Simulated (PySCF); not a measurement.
C₇H₂₀GaN

The calculation's input:

```
{"job": {"kind": "uv", "xc": "PBE0", "basis": "def2-SVPD", "ip": false, "nstates": 15}, "charge": 0, "multiplicity": 1}
Ga    -0.049005    -0.075787    -0.361613
N     -0.079452    -0.019365     1.800301
C      0.544647    -1.165594     2.455504
H     -1.056803     0.073334     2.077270
H      0.377083     0.851780     2.070884
H      0.518483    -1.102755     3.555647
H      0.031139    -2.084036     2.140181
H      1.590627    -1.241573     2.129357
C      1.931267    -0.100150    -0.672784
C      2.305351     0.177766    -2.128073
H      2.352005    -1.072796    -0.360412
H      2.408131     0.656664    -0.021842
H      3.395635     0.176740    -2.303118
H      1.873247    -0.573320    -2.810537
H      1.928859     1.158830    -2.463863
C     -0.972120     1.671239    -0.705514
C     -0.224725     2.898542    -0.190324
H     -1.995967     1.643368    -0.289361
H     -1.115143     1.758814    -1.797553
H     -0.737135     3.850176    -0.417430
H     -0.091959     2.879012     0.907055
H      0.787556     2.968219    -0.621919
C     -1.112318    -1.747145    -0.660047
C     -2.458884    -1.784406     0.058003
H     -0.509487    -2.633036    -0.391149
H     -1.276140    -1.835137    -1.749101
H     -3.051317    -2.687808    -0.171172
H     -2.346896    -1.767237     1.157865
H     -3.086180    -0.916539    -0.205711
```

Command:

```sh
OMP_NUM_THREADS=2 python probes_run.py task.json out
```

Geometry: PBE0-D3(BJ)/def2-SVP.

Computed with PBE0/def2-SVPD, SCF density, gas phase in PySCF 2.14.0.

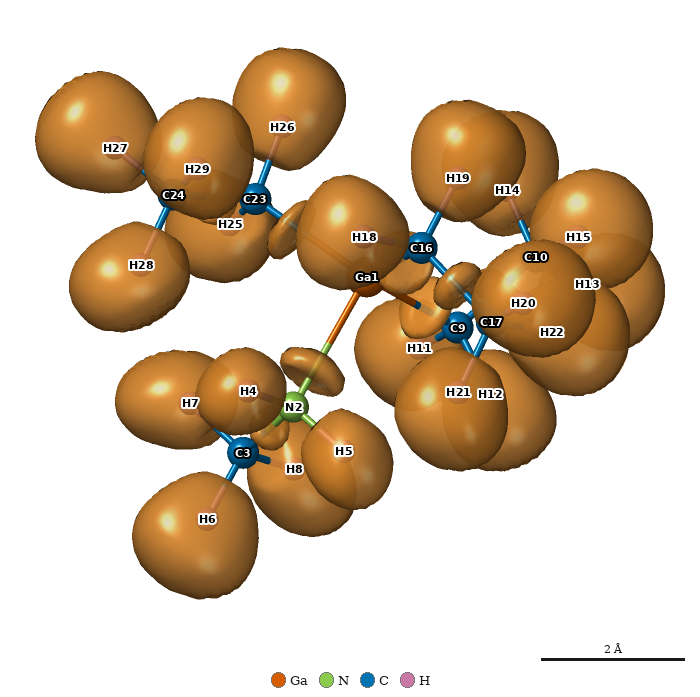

Figure 1. Isosurface of the ELF at 0.85 (orange), seen from one side. Only the valence region is drawn (cores and ρ < 0.01 e/Å³ removed).

**Identify the bonds, lone pairs and shells in this picture.**

The ELF exceeds this value in three regions between bonded C–C atoms (shared pairs), one region between bonded C–N atoms (shared pairs), 20 regions around hydrogen nuclei, three lobes of the valence shell of C pointing towards Ga (polar bonds) and one lobe of the valence shell of N pointing towards Ga. Profiles from the grid: C–N (1.46 Å): the ELF peaks at about 0.95 between the atoms: a shared electron pair. C–C (1.53 Å): the ELF peaks at about 0.95 between the atoms; a covalent bond.

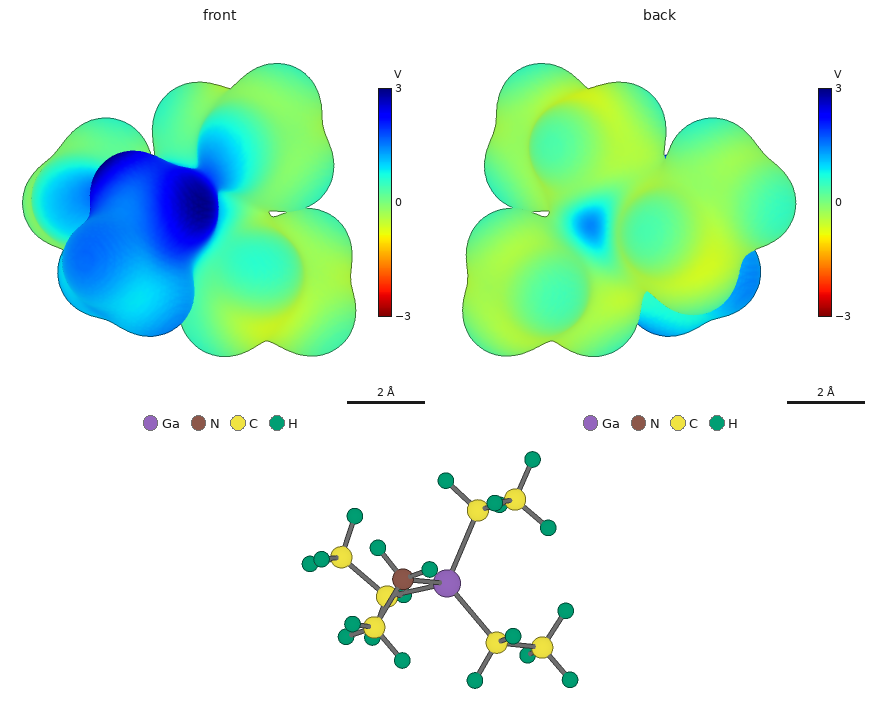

Figure 2. The molecular electrostatic potential painted on the density surface at 0.004 e/bohr³, seen from the front and from behind; the colour scale runs from red (negative) to blue (positive). The bare structure is drawn below in the same view.

**Where is the surface potential most negative and most positive?**

The most negative region (about −0.6 V) lies over C9, C16 and C23, the most positive (about +2.9 V) over H4 and H5.

**How polar is the molecule by this calculation?**

Its dipole moment is 4.17 D.

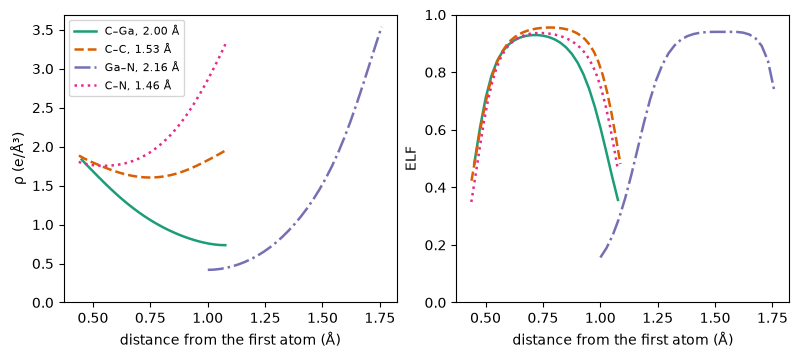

Figure 3. Electron density and ELF along straight lines between neighbouring atoms. The curves leave out the atomic cores.

**What can be read from the curves?**

C–Ga (2.00 Å): the density is about 0.76 e/Å³ at the midpoint; the ELF peaks at about 0.95 in the valence shell of C, 0.7 Å from its nucleus, and is about 0.60 at the midpoint.
C–C (1.53 Å): ρ at the midpoint is about 1.6 e/Å³; the ELF peaks at about 0.95 between the atoms, as expected for a shared electron pair.
Ga–N (2.16 Å): ρ is about 0.45 e/Å³ halfway; the ELF peaks at about 0.95 in the valence shell of N, 0.6 Å from its nucleus, and is about 0.30 at the midpoint.
C–N (1.46 Å): ρ is about 1.9 e/Å³ halfway; the ELF peaks at about 0.95 between the atoms, as expected for a covalent bond.

Cost: the TDDFT PBE0/def2-SVPD run behind this (29 atoms in its input) took 2.4 min of wall time on 2 threads of Intel Xeon Platinum 8259CL, with a peak memory of 2.5 GiB. The host was shared, so the time is rough.
